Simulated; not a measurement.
# Band gap of Ge5H (hydrogen-terminated (111) film, 10 layers) from density functionals to GW, part 2 of 2

Aim: the gap of Ge5H (hydrogen-terminated (111) film, 10 layers) at several levels of theory on one structure, with the time that each takes.

Density functionals, hybrids and G0W0, plane waves, PAW. Known limits of the many-body steps: finite bands, screening cutoff and k mesh; no spin-orbit coupling in G0W0.

So far. Step 4 (HSE06 on the 6×6×1 mesh): Over mesh and listed points the gap is 1.001 eV, direct, at k = Γ. HSE06 against PBEsol: 1.001 − 0.300 = +0.701 eV. The runs also differ in occupations, so how much of this comes from the functional alone is not known. The program's warnings for this run: metallic iterate. Step 5 (G0W0@PBEsol, 6×6×1 mesh, 1165 empty bands, screening to …): Over 5 of 7 irreducible mesh points the G0W0 gap is 0.853 eV, direct, at k = Γ. The PBEsol gap of this run on the mesh is 0.300 eV.

In doubt: masses and optical values from hybrid runs of this build are listed as unsure, which bears on the screening that GW takes from such a start.

## Step 6: G0W0@HSE06, 6×6×1 mesh, 541 empty bands, screening to 45 eV, PAW set soft_1 files

This step: G0W0 on HSE06, plane waves, PAW; PAW set soft_1.

File input.yaml:

```yaml
crystal:
  lattice:
    - [4.000810168, 0.0, 0.0]
    - [-2.000405084, 3.4648032412, 0.0]
    - [0.0, 0.0, 57.0]
  atoms:
    - { symbol: Ge, position: [0.3333333333, 0.6666666667, 0.3788484004] }
    - { symbol: Ge, position: [0.0, 0.0, 0.3925667021] }
    - { symbol: Ge, position: [0.0, 0.0, 0.4354536141] }
    - { symbol: Ge, position: [0.6666666667, 0.3333333333, 0.4498048235] }
    - { symbol: Ge, position: [0.6666666667, 0.3333333333, 0.4928244269] }
    - { symbol: Ge, position: [0.3333333333, 0.6666666667, 0.5071755731] }
    - { symbol: Ge, position: [0.3333333333, 0.6666666667, 0.5501951765] }
    - { symbol: Ge, position: [0.0, 0.0, 0.5645463859] }
    - { symbol: Ge, position: [0.0, 0.0, 0.6074332979] }
    - { symbol: Ge, position: [0.6666666667, 0.3333333333, 0.6211515996] }
    - { symbol: H, position: [0.3333333333, 0.6666666667, 0.3516051831] }
    - { symbol: H, position: [0.6666666667, 0.3333333333, 0.6483948169] }
  periodic: [true, true, false]
kpoints:
  mp_grid: { grid: [6, 6, 1] }
hamiltonian:
  xc: hse06
  pseudopotentials: { kind: paw, paw: { folder: soft_1 } }
scf:
  occupations: { method: fixed }
gw:
  n_empty_bands: 541
  ecut_chi: 45
  qp_bands: [v4, c4]
  qp_kpoints: band_edges
  screening: { model: contour_deformation }
```

The run is started by

```
dft run input.yaml --threads 3 --pin off --max-ram 92160MiB --backend cuda --events-out ev --progress --plain --runs-dir out --devices 1 --max-vram 13GiB
```

Numbers of over 12 decimals in the logs are rounded to 6 here.

What it wrote:

```text
GPUs: using 1 of 1 available (devices: 1).
[...]
GPU FFT provider: cuFFT
GPU libraries: cuBLAS 13.8.2, cuFFT 12.4.0, cuSOLVER 12.3.4
Crystal: 12 atoms, lattice volume = 790.135 Å³
Basis set: ecut = 420 eV, 15563 PW (Γ)
Bands: 86, of which v1, the nominal top of the filled ones, is band 71 counted from 1 (70 counted from 0)
Symmetry: 12 space group operations
[...]
k-points: 7 of 36
[...]
0    74     -3.2396   -10.8889    -2.9932   -14.4884  0.7802    -2.6239    -2.6334  root
     0    75     -3.1121   -10.6689    -3.0687   -14.2852  0.7795    -2.5572    -2.5646  root
[...]
6    72     -2.0190    -7.3932    -3.4568   -11.0270  0.7795    -1.8413    -1.8420  root
     6    73     -2.0190    -7.3932    -3.4568   -11.0270  0.7795    -1.8413    -1.8420  root
     6    74     -1.9547    -7.4150    -3.4636   -11.0687  0.7790    -1.7640    -1.7647  root
     6    75     -0.8847    -7.6467    -3.6700   -11.6187  0.7649    -0.5795    -0.5827  root
[key lines of the parts left out:]
Free energy (F): -42989.956149 eV
Fermi energy:    -4.626159 eV
```

Run time: 5.1 min. Hardware: 1 × NVIDIA H100 80GB HBM3 (shared by 6 runs) with 3 threads of AMD EPYC 7R13 (Zen 3), shared host; peak memory 4.4 GiB.

This step gave:

```
bands summed                                    : 612
plane waves in the screening matrix             : 531
G0W0 gap over the corrected points              : 1.276 eV
k of the valence top                            : 0, 0, 0
k of the conduction bottom                      : 0, 0, 0
starting gap on the mesh                        : 1.001 eV
Z at the valence top                            : 0.7792
Z at the conduction bottom                      : 0.7820
least direct G0W0 gap over the corrected points : 1.276 eV
```

Over 5 of 7 irreducible mesh points the G0W0 gap is 1.276 eV, direct, at k = Γ. The HSE06 gap of this run on the mesh is 1.001 eV. The two states that bound the G0W0 gap lie that far apart at the start, so the correction of the gap is 1.276 − 1.001 = +0.275 eV. G0W0@HSE06 against G0W0@PBEsol with 1236 bands: 1.276 − 0.853 = +0.423 eV. The runs also differ in empty bands (1165 and 541) and screening cutoff (eV) (75.0 and 45), so how much of this comes from the start alone is not known. The program's warnings for this run: metallic iterate.

## Step 7: The ladder

Each gap is the least one over the points named; times are wall times on shared hosts, not benchmarks. A G0W0 time includes the run's own self-consistent start. Runs with listed points see these and the mesh alone, so an edge that moves elsewhere is missed. Rows marked * are further runs, not shown as steps, whose inputs differ from the G0W0 step on the same start in the columns given; solver thresholds can differ too. Rows marked ? have an edge level that the program doubts.

| level | mesh | files, cutoff | bands summed, screening | points | gap (eV) | valence top | conduction bottom | least direct gap (eV) | time |
| --- | --- | --- | --- | --- | --- | --- | --- | --- | --- |
| PBEsol | 6×6×1 | soft_1 PAW, 420 eV | - | mesh and path | 0.300 | Γ | Γ | 0.300 | 15 s |
| PBEsol+SOC | 6×6×1 | soft_1 PAW, 420 eV | - | mesh and listed points | 0.203 | Γ | Γ | 0.203 | 14 s |
| HSE06 | 6×6×1 | soft_1 PAW, 420 eV | - | mesh and listed points | 1.001 | Γ | Γ | 1.001 | 2 min |
| G0W0@PBEsol*? | 6×6×1 | soft_1 PAW, 420 eV | 542, 41 eV | 5 of 7 irreducible mesh points | 0.748 | Γ | Γ | 0.748 | 38 s |
| G0W0@PBEsol | 6×6×1 | soft_1 PAW, 420 eV | 1236, 75 eV | 5 of 7 irreducible mesh points | 0.853 | Γ | Γ | 0.853 | 3 min |
| G0W0@HSE06 | 6×6×1 | soft_1 PAW, 420 eV | 612, 45 eV | 5 of 7 irreducible mesh points | 1.276 | Γ | Γ | 1.276 | 5.1 min |

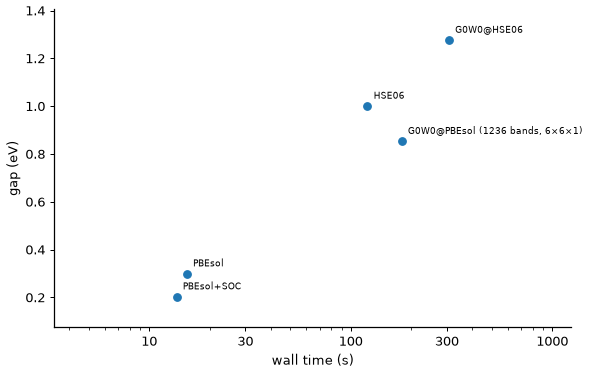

Gap against wall time for the runs shown as steps.

## Step 8: What came out

| Property | Result |
| --- | --- |
| PBEsol, over mesh and path | 0.300 eV |
| PBEsol+SOC, over mesh and listed points | 0.203 eV |
| HSE06, over mesh and listed points | 1.001 eV |
| G0W0@PBEsol (1236 bands, 6×6×1), over 5 of 7 irreducible mesh points | 0.853 eV |
| G0W0@HSE06, over 5 of 7 irreducible mesh points | 1.276 eV |
| known limits | finite bands, screening cutoff and k mesh; no spin-orbit coupling in G0W0 |

In words: The rows run from 0.203 eV (PBEsol+SOC) to 1.276 eV (G0W0@HSE06). They differ in bands and screening cutoff of G0W0 and the points over which the gap was sought as well as in level, so only pairs that share these are like for like. PBEsol+SOC against PBEsol: 0.203 − 0.300 = −0.097 eV, with the same mesh, set of files (read in its fully relativistic form for the spin-orbit run) and cutoff, and both edges at the same k points. The spin-orbit run sees mesh and listed points alone, so its gap is an upper bound: the coupling can move an edge off these points, and the change over the zone, its sign included where it is small, is not known. G0W0@PBEsol (1236 bands, 6×6×1) moves the gap of its own start on the mesh by 0.853 − 0.300 = +0.553 eV, between the same two levels. Both edges that PBEsol shows over mesh and path lie at k points where levels were corrected. Levels at other points were not corrected, so a lower G0W0 gap elsewhere in the zone is not ruled out. G0W0@HSE06 moves the gap of its own start on the mesh by 1.276 − 1.001 = +0.275 eV, between the same two levels. Both edges that HSE06 shows over mesh and listed points lie at k points where levels were corrected. Levels at other points were not corrected, so a lower G0W0 gap elsewhere in the zone is not ruled out. What spin-orbit coupling does to the G0W0 levels was not computed, so no sum with the G0W0 gap is formed. For G0W0@PBEsol: from 542 bands and 41 eV to 1236 bands and 75 eV the gap moves by 0.853 − 0.748 = +0.105 eV; bands and screening cutoff rise together, so their parts are not told apart. Two runs can't test a law of convergence, so the limit is not known. The other G0W0 rows are shown at one basis each (612 bands), so their distance from the limit is not known here. For G0W0@PBEsol (1236 bands, 6×6×1): the program's warnings for this run: eigensolver not converged. The program marks 1 of the 40 corrected levels as in doubt (Σc rises), neither edge state among them. For G0W0@HSE06: the program's warnings for this run: metallic iterate. The G0W0 runs are scalar-relativistic. No pair of G0W0 runs that differ in the mesh alone is shown (6×6×1 is a supercell whose nearest images lie 24 Å apart), so the error from the mesh is not known here. G0W0 is shown with one set of atomic data (soft_1 PAW), so the error from the files is not known here.

[Paths, hosts, dates, memory and timing lines, banners, echoed tables and standing remarks are left out of the program output.]

[Logs are printed without paths, hosts, clocks, repeated set-up lines and the standing remarks that a program may print on its own settings, such as how far it seeks lower states.]

[Runs of the session that timed out or met a known fault of the program may be left out.]

[Cells called generated may have been cut or substituted from an entry of the Crystallography Open Database or the Materials Project.]

[Hosts, paths, dates, database ids (printed as entryN), source tags and the programs' standing remarks are cut or masked in the printed files.]
